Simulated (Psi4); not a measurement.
# Run report: Se2 (charge −2), property calculation

System: Se2, charge −2.
Method: HF/aug-pcseg-0, RHF (Psi4 1.11).

The geometry comes from this level: GFN2-xTB.

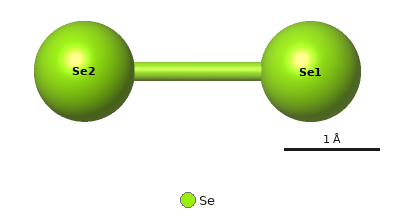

*The structure as given in the input (ball-and-stick view, seen on its broad side; atoms are numbered from 1 in the order of the input).*

### Key numbers

- outcome: converged
- total energy: −4793.673527 hartree
- basis functions: 52
- HOMO: 2.77 eV
- LUMO: 9.48 eV
- hardware: 1 thread of Intel Xeon (Sapphire Rapids), 16 GiB of memory available, shared host
- wall time: 1.6 s
- peak memory: 0.21 GiB

### Notes

The record of the run, not the program, notes: unbound anion.

### Input file (job.py)
```python
import psi4

psi4.set_memory('1600 MB')
psi4.set_num_threads(1)
psi4.set_output_file('run.log', False)

mol = psi4.geometry("""
-2 1
Se    -0.754590     0.920060    -0.052980
Se     0.754590    -0.920060     0.052980
symmetry c1
""")

psi4.set_options({
    'puream': True,
    'scf_type': 'pk',
})

e, wfn = psi4.energy("hf/aug-pcseg-0", molecule=mol, return_wfn=True)
psi4.oeprop(wfn, "DIPOLE", "QUADRUPOLE", "MULLIKEN_CHARGES", "LOWDIN_CHARGES")
print('E =', round(e, 9))
```

Launch command:
```bash
python job.py
```

### The program's output
```
h
    h
    h

    -----------------------------------------------------------------------

    Memory:     1.5 GiB
    Threads:    1
                ecpint, einsums, f̶o̶r̶t̶e̶, gauxc, gcp, g̶d̶m̶a̶, geometric, g̶p̶u̶_̶d̶f̶c̶c̶,
                i̶n̶t̶e̶g̶r̶a̶t̶o̶r̶x̶x̶, i̶p̶i̶, libefp, m̶d̶i̶, m̶p̶2̶d̶, m̶r̶c̶c̶, ooo,
                o̶p̶e̶n̶f̶e̶r̶m̶i̶o̶n̶p̶s̶i̶4̶, pcmsolver, p̶s̶i̶4̶f̶o̶c̶k̶c̶i̶, p̶s̶i̶x̶a̶s̶,
                p̶y̶e̶i̶n̶s̶u̶m̶s̶, r̶e̶s̶p̶, s̶i̶m̶i̶n̶t̶, s̶n̶s̶m̶p̶2̶,
                v̶2̶r̶d̶m̶_̶c̶a̶s̶s̶c̶f̶

   => Loading Basis Set <=

    Name: AUG-PCSEG-0
    Role: ORBITAL
    Keyword: BASIS

         ---------------------------------------------------------
                                   SCF
                              RHF Reference
                        1 Threads,   1525 MiB Core
         ---------------------------------------------------------

  ==> Geometry <==

    Molecular point group: c1
    Full point group: D_inf_h

    Geometry (in Angstrom), charge = -2, multiplicity = 1:

       Center              X                  Y                   Z               Mass
    ------------   -----------------  -----------------  -----------------  -----------------
         SE          -0.000000000000     1.191101738770    -0.000000000000    79.916521800000
         SE           0.000000000000    -1.191101738770     0.000000000000    79.916521800000

  Running in c1 symmetry.

  Rotational constants: A = ************  B =      0.07434  C =      0.07434 [cm^-1]
  Rotational constants: A = ************  B =   2228.70667  C =   2228.70667 [MHz]
  Nuclear repulsion =  256.791185682603441

  Charge       = -2
  Multiplicity = 1
  Electrons    = 70
  Nalpha       = 35
  Nbeta        = 35

  ==> Algorithm <==

  SCF Algorithm Type is PK.
  DIIS enabled.
  MOM disabled.
  Fractional occupation disabled.
  Guess Type is SAD.
  Energy threshold   = 1.00e-06
  Density threshold  = 1.00e-06
  Integral threshold = 1.00e-12

  ==> Primary Basis <==

  Basis Set: AUG-PCSEG-0
    Blend: AUG-PCSEG-0
    Number of shells: 24
    Number of basis functions: 52
    Number of Cartesian functions: 54
    Spherical Harmonics?: true
    Max angular momentum: 2

  ==> Integral Setup <==

  Using in-core PK algorithm.
   Calculation information:
      Number of atoms:                   2
      Number of AO shells:              24
      Number of primitives:             50
      Number of atomic orbitals:        54
      Number of basis functions:        52

      Integral cutoff                 1.00e-12
      Number of threads:                 1

  Performing in-core PK
  Using 1900262 doubles for integral storage.
  We computed 38001 shell quartets total.
  Whereas there are 45150 unique shell quartets.

  ==> DiskJK: Disk-Based J/K Matrices <==

    J tasked:                  Yes
    K tasked:                  Yes
    wK tasked:                  No
    Memory [MiB]:             1144
    Schwarz Cutoff:          1E-12

  Minimum eigenvalue in the overlap matrix is 4.7617537113E-03.
  Reciprocal condition number of the overlap matrix is 1.1680362946E-03.
    Using symmetric orthogonalization.

  ==> Pre-Iterations <==

  SCF Guess: Superposition of Atomic Densities via on-the-fly atomic UHF (no occupation information).

   -------------------------
    Irrep   Nso     Nmo
   -------------------------
     A         52      52
   -------------------------
    Total      52      52
   -------------------------

  ==> Iterations <==

                        Total Energy        Delta E     RMS |[F,P]|

   @RHF iter SAD: -4787.52861030661643   -4.78753e+03   0.00000e+00
   @RHF iter   1: -4793.05431399560439   -5.52570e+00   2.13007e-02 DIIS/ADIIS
   @RHF iter   2: -4793.55941381443427   -5.05100e-01   7.27625e-03 DIIS/ADIIS
   @RHF iter   3: -4793.67080114311375   -1.11387e-01   1.18781e-03 DIIS/ADIIS
   @RHF iter   4: -4793.67348474110531   -2.68360e-03   9.11599e-05 DIIS
   @RHF iter   5: -4793.67352470697915   -3.99659e-05   1.91884e-05 DIIS
   @RHF iter   6: -4793.67352731913797   -2.61216e-06   1.95489e-06 DIIS
   @RHF iter   7: -4793.67352734587257   -2.67346e-08   4.28639e-07 DIIS
  Energy and wave function converged.

  ==> Post-Iterations <==

    Orbital Energies [Eh]
    ---------------------

    Doubly Occupied:

       1A   -460.149692     2A   -460.149644     3A    -59.581713
       4A    -59.581707     5A    -53.833299     6A    -53.833206
       7A    -53.831494     8A    -53.831494     9A    -53.831474
      10A    -53.831474    11A     -8.353851    12A     -8.353805
      13A     -6.235279    14A     -6.235077    15A     -6.225876
      16A     -6.225876    17A     -6.225868    18A     -6.225868
      19A     -2.211877    20A     -2.211529    21A     -2.207994
      22A     -2.207994    23A     -2.207828    24A     -2.207828
      25A     -2.196756    26A     -2.196756    27A     -2.196755
      28A     -2.196755    29A     -0.501905    30A     -0.348539
      31A     -0.006286    32A      0.005427    33A      0.005427
      34A      0.101910    35A      0.101910

    Virtual:

      36A      0.348520    37A      0.411096    38A      0.460237
      39A      0.460237    40A      0.470602    41A      0.471262
      42A      0.471262    43A      0.518850    44A      0.545130
      45A      1.166946    46A      1.276042    47A      1.591145
      48A      1.624673    49A      1.624673    50A      1.675853
      51A      1.675853    52A      1.784819

    Final Occupation by Irrep:
              A
    DOCC [    35 ]
    NA   [    35 ]
    NB   [    35 ]

  @RHF Final Energy: -4793.67352734587257

   => Energetics <=

    Nuclear Repulsion Energy =            256.7911856826034409
    One-Electron Energy =               -7222.4874568980694676
    Two-Electron Energy =                2172.0227438695937963
    Total Energy =                      -4793.6735273458725715

Computation Completed

Properties will be evaluated at   0.000000,   0.000000,   0.000000 [a0]

Properties computed using the SCF density matrix

 Multipole Moments:

 ------------------------------------------------------------------------------------
     Multipole            Electronic (a.u.)      Nuclear  (a.u.)        Total (a.u.)
 ------------------------------------------------------------------------------------

 L = 1.  Multiply by 2.5417464519 to convert [e a0] to [Debye]
 Dipole X            :         -0.0000000            0.0000000           -0.0000000
 Dipole Y            :         -0.0000000            0.0000000           -0.0000000
 Dipole Z            :          0.0000000            0.0000000            0.0000000
 Magnitude           :                                                    0.0000000

 ------------------------------------------------------------------------------------

	total time  =          1 seconds =       0.02 minutes

Properties will be evaluated at   0.000000,   0.000000,   0.000000 [a0]
OEProp: No title given, name of density matrix used for the following properties is 'SCF density'

 Multipole Moments:

 ------------------------------------------------------------------------------------
     Multipole            Electronic (a.u.)      Nuclear  (a.u.)        Total (a.u.)
 ------------------------------------------------------------------------------------

 L = 1.  Multiply by 2.5417464519 to convert [e a0] to [Debye]
 Dipole X            :         -0.0000000            0.0000000           -0.0000000
 Dipole Y            :         -0.0000000            0.0000000           -0.0000000
 Dipole Z            :          0.0000000            0.0000000            0.0000000
 Magnitude           :                                                    0.0000000

 L = 2.  Multiply by 1.3450342976 to convert [e a0^2] to [Debye ang]
 Quadrupole XX       :        -40.7475489            0.0000000          -40.7475489
 Quadrupole XY       :          0.0000000           -0.0000000            0.0000000
 Quadrupole XZ       :          0.0000000            0.0000000            0.0000000
 Quadrupole YY       :       -396.1514202          344.5120084          -51.6394118
 Quadrupole YZ       :         -0.0000000           -0.0000000           -0.0000000
 Quadrupole ZZ       :        -40.7475489            0.0000000          -40.7475489
 Traceless XX        :        118.4679571         -114.8373361            3.6306209
 Traceless YY        :       -236.9359142          229.6746723           -7.2612419
 Traceless ZZ        :        118.4679571         -114.8373361            3.6306209

 ------------------------------------------------------------------------------------
  Mulliken Charges: (a.u.)
   Center  Symbol    Alpha    Beta     Spin     Total
       1    SE    17.50000 17.50000  0.00000 -1.00000
       2    SE    17.50000 17.50000  0.00000 -1.00000

   Total alpha = 35.00000, Total beta = 35.00000, Total charge = -2.00000

  Lowdin Charges: (a.u.)
   Center  Symbol    Alpha    Beta     Spin     Total
       1    SE    17.50000 17.50000  0.00000 -1.00000
       2    SE    17.50000 17.50000  0.00000 -1.00000

  Total alpha = 35.00000, Total beta = 35.00000, Total charge = -2.00000
```

### Standard output
```
E = -4793.673527346
```

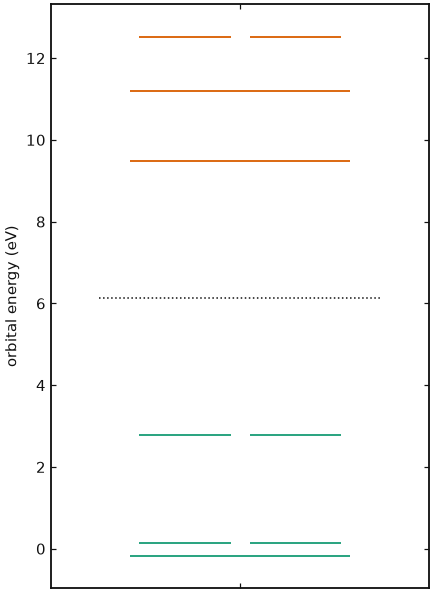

*Orbital energies near the frontier; the dotted line parts filled from empty levels, and levels within 0.02 eV of each other stand side by side.*

Highest filled 2.77 eV, lowest empty 9.48 eV, 6.71 eV apart.
